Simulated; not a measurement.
# Geometry relaxation, with input and output: ZnHO

The run: geometry relaxation of ZnHO, multiplicity 2. Method and program: PBE0/def2-SVP, UKS.

Figures and captions count atoms from 1; the log counts them from 0 in places.

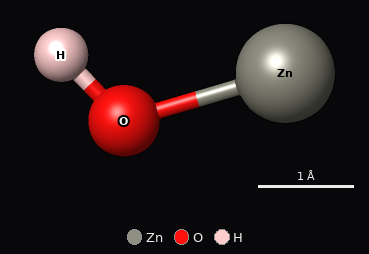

Figure 1. The starting structure (ball-and-stick view, seen at a tilt). Sticks mark near contacts.

Summary:

```tsv
quantity	value
outcome	converged
total energy	−1854.539025 hartree
basis functions	50
largest force	0.003 eV/Å
⟨S²⟩	0.753
SCF solution under orbital rotations	stable
dipole moment	2.26 D
hardware	1 thread of Arm Neoverse V2, 24 GiB of memory available, shared host
wall time	13 s
peak memory	0.12 GiB
```

Input file:
```yaml
crystal:
  periodic: [false, false, false]
  atoms:
    - {symbol: Zn, position_ang: [0.573500, -0.400800, 0.047300]}
    - {symbol: O, position_ang: [2.028700, -1.399800, 0.276400]}
    - {symbol: H, position_ang: [2.330400, -1.528500, 1.176300]}
basis:
  gaussian: {orbitals: def2-SVP}
magnetization: {spin_polarized: true, initial_magnetization: 1}
hamiltonian: {xc: {name: PBE0}}
relax: {}
```

Command:
```bash
dft run in.yaml --threads 1 --pin off --max-ram 3480MiB --events-out events.jsonl --progress --plain --runs-dir runs
```

Log:
```
The last accepted step is kept in runs//last_step.txt (removed where the run ends without a failure and the disk answers)
Functional definition: PBE0
  name "PBE0"
  parameter a = 0.25
  parameter kappa = 0.804
  parameter beta = 0.06672455060314922
  exchange = (1 - a)*pbe_x(kappa = kappa, mu = beta*pi^2/3) + a*exact_x
  correlation = pbe_c(beta = beta)
505 factors; integrals over basis functions are off by at most 2.3e-4 eV
mean field evaluation 1: about -50458.2768 eV, gradient 4.1e1 eV
mean field evaluation 2: about -50405.5928 eV, gradient 1.1e2 eV
mean field evaluation 4: about -50464.4583 eV, gradient 4.4e0 eV
mean field evaluation 8: about -50464.5619 eV, gradient 5.4e-2 eV
mean field evaluation 16: about -50464.5619 eV, gradient 2.1e-5 eV
mean field -50464.56190211 eV, -1854.5384437939 hartree, gradient 2.1e-5 eV, S^2 0.752904; 0 other end points of the search recorded, 0 dependent functions left out
the calculation of the forces begins
reference -50464.56193619 eV, -1854.5384450462 hartree; 20, 19 occupied and 30, 31 virtual orbitals, 505 factors
relax step   1: F+E_penalty+E_count = -50464.56190211 eV  Δ(F+E_penalty+E_count) = +0.000e0 eV  max|allowed force component| = 5.023e-1 eV/Å  Δτ_max = 0.0000 Å  (31 SCF iters, accepted)
these checks for a lower state are left out or cut short: starts, cluster_reference, orbital_swaps, neighbouring_geometries, increment
505 factors; integrals over basis functions are off by at most 2.4e-4 eV
mean field -50464.56989981 eV, -1854.5387377039 hartree, gradient 2.5e-5 eV, S^2 0.753038; 0 other end points of the search recorded, 0 dependent functions left out
the calculation of the forces begins
reference -50464.56993395 eV, -1854.5387389585 hartree; 20, 19 occupied and 30, 31 virtual orbitals, 505 factors
relax step   2: F+E_penalty+E_count = -50464.56989981 eV  Δ(F+E_penalty+E_count) = -7.998e-3 eV  max|allowed force component| = 3.320e-1 eV/Å  Δτ_max = 0.0074 Å  (29 SCF iters, accepted)
these checks for a lower state are left out or cut short: starts, cluster_reference, orbital_swaps, neighbouring_geometries, increment
505 factors; integrals over basis functions are off by at most 2.4e-4 eV
mean field evaluation 32: about -50464.5762 eV, gradient 9.1e-6 eV
mean field -50464.57618546 eV, -1854.5389686975 hartree, gradient 9.1e-6 eV, S^2 0.753300; 0 other end points of the search recorded, 0 dependent functions left out
the calculation of the forces begins
reference -50464.57621973 eV, -1854.5389699568 hartree; 20, 19 occupied and 30, 31 virtual orbitals, 505 factors
relax step   3: F+E_penalty+E_count = -50464.57618546 eV  Δ(F+E_penalty+E_count) = -6.286e-3 eV  max|allowed force component| = 7.300e-2 eV/Å  Δτ_max = 0.0181 Å  (37 SCF iters, accepted)
these checks for a lower state are left out or cut short: starts, cluster_reference, orbital_swaps, neighbouring_geometries, increment
505 factors; integrals over basis functions are off by at most 2.5e-4 eV
mean field -50464.57725276 eV, -1854.5390079198 hartree, gradient 2.8e-5 eV, S^2 0.753366; 0 other end points of the search recorded, 0 dependent functions left out
the calculation of the forces begins
reference -50464.57728707 eV, -1854.5390091806 hartree; 20, 19 occupied and 30, 31 virtual orbitals, 505 factors
relax step   4: F+E_penalty+E_count = -50464.57725276 eV  Δ(F+E_penalty+E_count) = -1.067e-3 eV  max|allowed force component| = 5.022e-2 eV/Å  Δτ_max = 0.0095 Å  (29 SCF iters, accepted)
these checks for a lower state are left out or cut short: starts, cluster_reference, orbital_swaps, neighbouring_geometries, increment
505 factors; integrals over basis functions are off by at most 2.5e-4 eV
mean field -50464.57769145 eV, -1854.5390240415 hartree, gradient 1.3e-5 eV, S^2 0.753365; 0 other end points of the search recorded, 0 dependent functions left out
the calculation of the forces begins
reference -50464.57772577 eV, -1854.5390253027 hartree; 20, 19 occupied and 30, 31 virtual orbitals, 505 factors
relax step   5: F+E_penalty+E_count = -50464.57769145 eV  Δ(F+E_penalty+E_count) = -4.387e-4 eV  max|allowed force component| = 2.581e-3 eV/Å  Δτ_max = 0.0096 Å  (29 SCF iters, accepted)
505 factors; integrals over basis functions are off by at most 2.5e-4 eV
mean field evaluation 64: about -50464.5777 eV, gradient 1.1e-4 eV
```

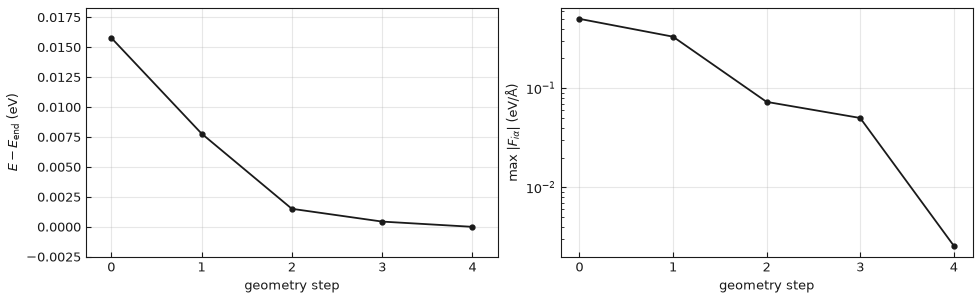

Figure 2. Progress of the relaxation, step by step (the first geometry is step 0 here and step 1 in the log).

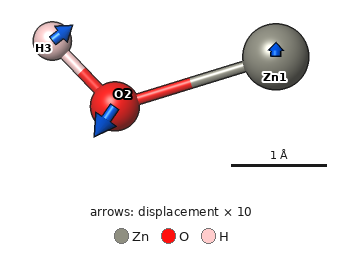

Figure 3. The starting structure with the displacements as blue arrows, magnified 10 times (ball-and-stick view, seen on its broad side). The two geometries are laid on each other by the best rigid fit. After 4 geometry steps the energy has fallen by 0.016 eV. Largest force component: 0.5 eV/Å at the start, 0.0026 eV/Å at the end. The largest move after the best rigid fit is that of O2, 0.040 Å. Largest moves by element: O 0.040 Å, H 0.028 Å, Zn 0.016 Å. Among the contacts that change: Zn1–O2 1.780 → 1.817 Å, O2–H3 0.958 → 0.965 Å. Among the angles that change: Zn1–O2–H3 117.0° → 111.7°. (Atoms are counted from 1 in the order of the input.)

```
mean field -50464.57769145 eV, -1854.5390240415 hartree, gradient 1.3e-5 eV, S^2 0.753365; 1 other end points of the search recorded, 0 dependent functions left out
the calculation of the forces begins
reference -50464.57772577 eV, -1854.5390253027 hartree; 20, 19 occupied and 30, 31 virtual orbitals, 505 factors
Total energy: -50464.57772577 eV, -1854.5390253027 hartree
Atom 0 at     0.568481    -0.395971     0.061539 Å, force    -0.000541     0.000394     0.000169 eV/Å
Atom 1 at     2.055990    -1.420841     0.255622 Å, force     0.000275    -0.000430    -0.002581 eV/Å
Atom 2 at     2.308129    -1.512287     1.182839 Å, force     0.000265     0.000036     0.002412 eV/Å
Dipole moment:    -0.330709     0.251919     0.218450 e Å
```

Trajectory as extended XYZ (Å, eV, eV/Å), 5 frames, from step=1 to step=5:
```
3
Properties=species:S:1:pos:R:3:forces:R:3 step=1 energy=-50464.56190
Zn    0.5735   -0.4008    0.0473   -0.5023   0.3489  -0.0356
O     2.0287   -1.3998    0.2764    0.4680  -0.3535  -0.2769
H     2.3304   -1.5285    1.1763    0.0344   0.0047   0.3125
3
Properties=species:S:1:pos:R:3:forces:R:3 step=2 energy=-50464.56990
Zn    0.5679   -0.3969    0.0470   -0.2881   0.2022   0.0033
O     2.0340   -1.4038    0.2731    0.3320  -0.2424  -0.1052
H     2.3307   -1.5284    1.1799   -0.0439   0.0401   0.1018
3
Properties=species:S:1:pos:R:3:forces:R:3 step=3 energy=-50464.57618
Zn    0.5620   -0.3924    0.0512    0.0200  -0.0103   0.0400
O     2.0469   -1.4136    0.2650    0.0530  -0.0369   0.0031
H     2.3237   -1.5231    1.1838   -0.0730   0.0472  -0.0431
3
Properties=species:S:1:pos:R:3:forces:R:3 step=4 energy=-50464.57725
Zn    0.5641   -0.3934    0.0563    0.0481  -0.0313   0.0261
O     2.0526   -1.4181    0.2597   -0.0023   0.0038   0.0241
H     2.3160   -1.5177    1.1840   -0.0458   0.0275  -0.0502
3
Properties=species:S:1:pos:R:3:forces:R:3 step=5 energy=-50464.57769
Zn    0.5685   -0.3960    0.0615   -0.0005   0.0004   0.0002
O     2.0560   -1.4208    0.2556    0.0003  -0.0004  -0.0026
H     2.3081   -1.5123    1.1828    0.0003   0.0000   0.0024
```

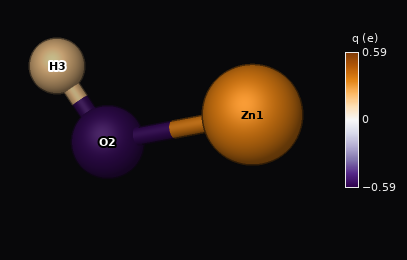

Figure 4. Mulliken charges, as the colour of each atom (ball-and-stick view, seen at a tilt; atoms are numbered from 1 in the order of the input). By element: Zn +0.38, O −0.56 and H +0.18 e.
